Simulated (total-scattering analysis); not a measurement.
# Amorphous 59HfO₂–41Al₂O₃ (mol %): neighbours and angles

65 atoms of amorphous 59HfO₂–41Al₂O₃ (mol %) at 300 K were simulated by ab initio molecular dynamics, DFT, PBE, plane waves, PAW, Langevin thermostat, no spin, fixed volume, run in the unnamed code. The density is 5.89 g/cm³, the mean pressure −0.7 GPa. All curves are averages over 1.7 ps. Such a short run of a small cell gives bond lengths well, but not slow rearrangements or the number of rare bonds. How it was made: atoms packed at random with minimum distances, then run at 3200, 1980 and 1060 K in turn at this level with a cheaper basis. A quench of picoseconds leaves more of the melt's disorder than a real glass has.

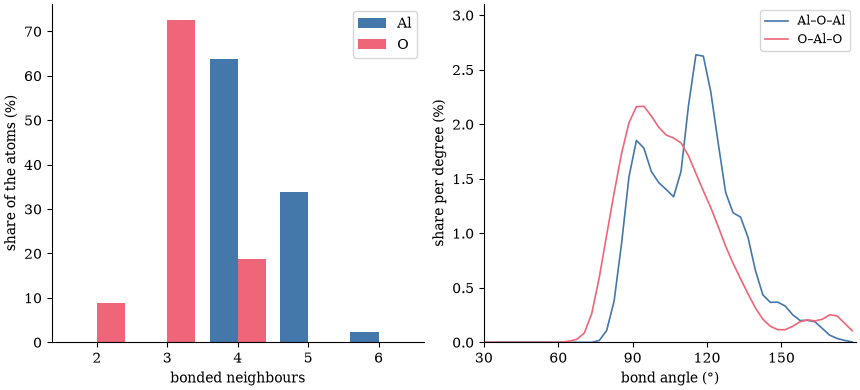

Two atoms count as bonded up to 2.40 Å for Al–O and 2.96 Å for Hf–O, each the first minimum of its pair function. Hf has no bars, having too few atoms. 64 % of the Al atoms have four neighbours (4.39 on average). 72 % of the O atoms have three neighbours (3.10 on average). Four in five Al–O–Al angles lie between 89° and 136°. The O–Al–O angle is most common between 88° and 110°.

Run time: 6.1 min on 1 × NVIDIA GB200 (shared by up to 3 runs) with 16 threads of Arm Neoverse V2, shared host (unnamed code, dynamics of 1500 steps, PBE, Hf10Al14O41, 65 atoms, k-mesh 1×1×1, cutoff 420 eV).
